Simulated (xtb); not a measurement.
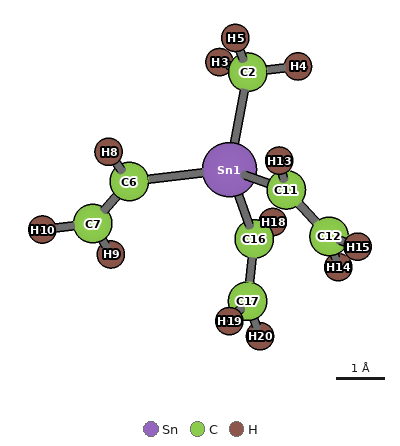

Fig. 1: The structure (ball-and-stick view, seen at a tilt; atoms are numbered from 1 in the order of the input). Sticks mark near contacts. Bond lengths as drawn: C–C 1.32 Å, C–H 1.08 to 1.09 Å and C–Sn 2.16 to 2.19 Å.

**Frequency calculation, with input and output: C7H12Sn (part 1 of 2)**

- system: C7H12Sn (SnMe(vinyl)3), SMILES C=[CH][Sn]([CH3])([CH]=C)[CH]=C
- method: GFN1-xTB (xtb 6.7.1)

The geometry was optimised with GFN1-xTB.

### Input (coord)
```
$coord
      0.178938166741      0.339432606505      1.074082534715  sn
      0.042348762453      0.175045330924      5.203285295112  c
      1.008641319019     -1.501557481366      5.877067144847  h
     -1.902765234886      0.117711040303      5.845149670602  h
      0.951118055785      1.824889621290      6.010009377715  h
      4.052517674260      0.392042581815     -0.202332976164  c
      5.006980545286     -1.396545400621     -1.666379393956  c
      5.248317468662      1.946965928941      0.383633300560  h
      3.903493872072     -2.993458462236     -2.310303570922  h
      6.955269282514     -1.370070337615     -2.310681516147  h
     -1.764210515428      3.666295448909     -0.264977397195  c
     -3.752523651976      3.543028613800     -1.776512632499  c
     -1.073383336049      5.499688837760      0.328850140207  h
     -4.526385397271      1.766534878561     -2.430509049710  h
     -4.728094763814      5.217250371173     -2.452543256323  h
     -1.631721816831     -2.912256930661     -0.588044975461  c
     -1.795542174574     -3.231715132029     -3.064323191909  c
     -2.433400330681     -4.330628668021      0.651105136240  h
     -1.033283347684     -1.885304165494     -4.400831993551  h
     -2.706333474860     -4.867367579199     -3.905723748899  h
$end
```

### File input.inp
```
$symmetry
   desy=0.001
$end
```

Run on 1 thread of Intel Xeon @ 2.50GHz (Skylake/Cascade Lake), 189 GiB of memory available, shared host.

Command:
```bash
xtb coord --hess --gfn 1 -I input.inp > xtb.out 2> xtb.err
```

### Log
```
* xtb version 6.7.1
   ID    Z sym.   atoms
    1   50 sn     1
    2    6 c      2, 6, 7, 11, 12, 16, 17
    3    1 h      3-5, 8-10, 13-15, 18-20

           -------------------------------------------------
          |                Calculation Setup                |
           -------------------------------------------------

          program call               : xtb coord --hess --gfn 1 -I input.inp
          coordinate file            : coord
          omp threads                :                     1

           -------------------------------------------------
          |                 G F N 1 - x T B                 |
           -------------------------------------------------

      * Hamiltonian:
        H0-scaling (s, p, d)           1.850000    2.250000    2.000000
        zeta-weighting                 0.000000
      * Dispersion:
        s8                             2.400000
        a1                             0.630000
        a2                             5.000000
        s9                             0.000000
      * Repulsion:
        kExp                           1.500000
        rExp                           1.000000
      * Coulomb:
        alpha                          2.000000
        third order                    atomic
        anisotropic                    false
      * Halogen bond correction:
        rad-scale                      1.300000
        damping                        0.440000

          ...................................................
          :                      SETUP                      :
          :.................................................:
          :  # basis functions                  62          :
          :  # atomic orbitals                  61          :
          :  # shells                           41          :
          :  # electrons                        44          :
          :  # halogen bonds                     0          :
          :  max. iterations                   250          :
          :  Hamiltonian                  GFN1-xTB          :
          :  restarted?                      false          :
          :  GBSA solvation                  false          :
          :  PC potential                    false          :
          :  electronic temp.          300.0000000     K    :
          :  accuracy                    1.0000000          :
          :  -> integral cutoff          0.2500000E+02      :
          :  -> integral neglect         0.1000000E-07      :
          :  -> SCF convergence          0.1000000E-05 Eh   :
          :  -> wf. convergence          0.2000000E-04 e    :
          :  Broyden damping             0.4000000          :
          :  net charge                          0          :
          :  unpaired electrons                  0          :
          ...................................................

 iter      E             dE          RMSdq      gap      omega  full diag
   1    -23.9225812 -0.239226E+02  0.813E+00    4.45       0.0  T
   2    -23.9691081 -0.465269E-01  0.490E+00    4.43       1.0  T
   3    -23.9699826 -0.874439E-03  0.664E-01    4.39       1.0  T
   4    -23.9717137 -0.173111E-02  0.203E-01    4.36       1.0  T
   5    -23.9720782 -0.364532E-03  0.317E-02    4.39       1.0  T
   6    -23.9720897 -0.114634E-04  0.512E-03    4.39       4.4  T
   7    -23.9720899 -0.182055E-06  0.132E-03    4.39      17.0  T
   8    -23.9720899 -0.100995E-07  0.395E-04    4.39      56.5  T
   9    -23.9720899 -0.129077E-08  0.889E-05    4.39     251.4  T
  10    -23.9720899 -0.389022E-11  0.210E-05    4.39    1062.4  T

   *** convergence criteria satisfied after 10 iterations ***

         #    Occupation            Energy/Eh            Energy/eV
      -------------------------------------------------------------
         1        2.0000           -0.9469433             -25.7676
       ...           ...                  ...                  ...
        16        2.0000           -0.5006465             -13.6233
        17        2.0000           -0.4567383             -12.4285
        18        2.0000           -0.4521352             -12.3032
        19        2.0000           -0.4483342             -12.1998
        20        2.0000           -0.4312918             -11.7360
        21        2.0000           -0.4270730             -11.6212
        22        2.0000           -0.4263383             -11.6013 (HOMO)
        23                         -0.2650316              -7.2119 (LUMO)
        24                         -0.2613681              -7.1122
        25                         -0.2484683              -6.7612
        26                         -0.2184783              -5.9451
        27                         -0.1652814              -4.4975
       ...                                ...                  ...
        61                          0.6945868              18.9007
      -------------------------------------------------------------
                  HL-Gap            0.1613067 Eh            4.3894 eV
             Fermi-level           -0.3456850 Eh           -9.4066 eV

 SCC (total)                   0 d,  0 h,  0 min,  0.058 sec
 SCC setup                      ...        0 min,  0.000 sec (  0.501%)
 Dispersion                     ...        0 min,  0.000 sec (  0.286%)
 classical contributions        ...        0 min,  0.000 sec (  0.110%)
 integral evaluation            ...        0 min,  0.013 sec ( 22.849%)
 iterations                     ...        0 min,  0.013 sec ( 23.229%)
 molecular gradient             ...        0 min,  0.030 sec ( 52.141%)
 printout                       ...        0 min,  0.000 sec (  0.837%)

         :::::::::::::::::::::::::::::::::::::::::::::::::::::
         ::                     SUMMARY                     ::
         :::::::::::::::::::::::::::::::::::::::::::::::::::::
         :: total energy             -23.605761224232 Eh    ::
         :: gradient norm              0.000069913995 Eh/a0 ::
         :: HOMO-LUMO gap              4.389379893717 eV    ::
         ::.................................................::
         :: SCC energy               -23.972089867318 Eh    ::
         :: -> electrostatic           0.002449555275 Eh    ::
         :: repulsion energy           0.375508038324 Eh    ::
         :: dispersion energy         -0.009179395238 Eh    ::
         :: halogen bond corr.         0.000000000000 Eh    ::
         :: add. restraining           0.000000000000 Eh    ::
         :: total charge               0.000000000000 e     ::
         :::::::::::::::::::::::::::::::::::::::::::::::::::::

           -------------------------------------------------
          |                Numerical Hessian                |
           -------------------------------------------------
step length          :   0.00500
SCC accuracy         :   0.30000
Hessian scale factor :   1.00000
frozen atoms in %    :   0.00000    0
RMS gradient         :   0.00007
estimated CPU  time      0.11 min

writing file <hessian>.

 projected vibrational frequencies (cm⁻¹)
eigval :       -0.00    -0.00     0.00     0.00     0.00     0.00
eigval :       29.79    35.88    61.19    69.98    74.37    95.82
eigval :       96.39   111.01   114.54   224.61   242.42   263.22
eigval :      411.56   429.05   449.11   457.02   510.07   511.19
eigval :      516.30   699.92   705.48   907.99   908.61   909.25
eigval :      965.81   965.90   975.57  1015.85  1016.30  1020.45
eigval :     1226.35  1228.14  1237.38  1255.83  1393.95  1394.65
eigval :     1396.97  1446.34  1447.29  1662.59  1664.41  1665.51
eigval :     3066.32  3071.32  3072.27  3072.55  3099.41  3100.05
eigval :     3102.30  3115.63  3115.92  3130.69  3130.82  3132.94
           -------------------------------------------------
          |                Property Printout                |
           -------------------------------------------------

    * Orbital Energies and Occupations

         #    Occupation            Energy/Eh            Energy/eV
      -------------------------------------------------------------
         1        2.0000           -0.9469432             -25.7676
       ...           ...                  ...                  ...
        10        2.0000           -0.5430769             -14.7779
        11        2.0000           -0.5400048             -14.6943
        12        2.0000           -0.5157793             -14.0351
        13        2.0000           -0.5145866             -14.0026
        14        2.0000           -0.5052418             -13.7483
        15        2.0000           -0.5044208             -13.7260
        16        2.0000           -0.5006465             -13.6233
        17        2.0000           -0.4567381             -12.4285
        18        2.0000           -0.4521351             -12.3032
        19        2.0000           -0.4483341             -12.1998
        20        2.0000           -0.4312916             -11.7360
        21        2.0000           -0.4270729             -11.6212
        22        2.0000           -0.4263382             -11.6013 (HOMO)
        23                         -0.2650314              -7.2119 (LUMO)
        24                         -0.2613680              -7.1122
        25                         -0.2484681              -6.7612
        26                         -0.2184781              -5.9451
        27                         -0.1652813              -4.4975
        28                         -0.1486351              -4.0446
        29                         -0.1281451              -3.4870
        30                         -0.1074390              -2.9236
        31                         -0.1034131              -2.8140
        32                         -0.1029040              -2.8002
        33                         -0.0944408              -2.5699
       ...                                ...                  ...
        61                          0.6945869              18.9007
      -------------------------------------------------------------
                  HL-Gap            0.1613068 Eh            4.3894 eV
             Fermi-level           -0.3456848 Eh           -9.4066 eV

  Mulliken/CM5 charges         n(s)   n(p)   n(d)
     1sn    0.20500  0.20434   1.912  1.811  0.072
     2c    -0.15557 -0.30595   1.026  3.129  0.000
     3h     0.03607  0.08813   0.964  0.000  0.000
     4h     0.03607  0.08813   0.964  0.000  0.000
     5h     0.03581  0.08785   0.964  0.000  0.000
     6c    -0.08611 -0.14777   1.107  2.979  0.000
     7c    -0.04665 -0.14843   1.057  2.990  0.000
     8h     0.02765  0.08330   0.972  0.000  0.000
     9h     0.02353  0.07797   0.976  0.000  0.000
    10h     0.02955  0.08173   0.970  0.000  0.000
    11c    -0.08610 -0.14776   1.107  2.979  0.000
    12c    -0.04665 -0.14843   1.057  2.990  0.000
    13h     0.02765  0.08330   0.972  0.000  0.000
    14h     0.02353  0.07797   0.976  0.000  0.000
    15h     0.02956  0.08173   0.970  0.000  0.000
    16c    -0.08721 -0.14947   1.107  2.980  0.000
    17c    -0.04630 -0.14876   1.057  2.989  0.000
    18h     0.02719  0.08288   0.973  0.000  0.000
    19h     0.02375  0.07786   0.976  0.000  0.000
    20h     0.02924  0.08139   0.971  0.000  0.000

Wiberg/Mayer (AO) data.
largest (>0.10) Wiberg bond orders for each atom

 ---------------------------------------------------------------------------
     #   Z sym  total        # sym  WBO       # sym  WBO       # sym  WBO
```

Timing: the xtb run behind this (20 atoms in its input) took 5.9 s on one thread of Intel Xeon at 2.5 GHz (Skylake/Cascade Lake). The machine was shared, so the time is rough.
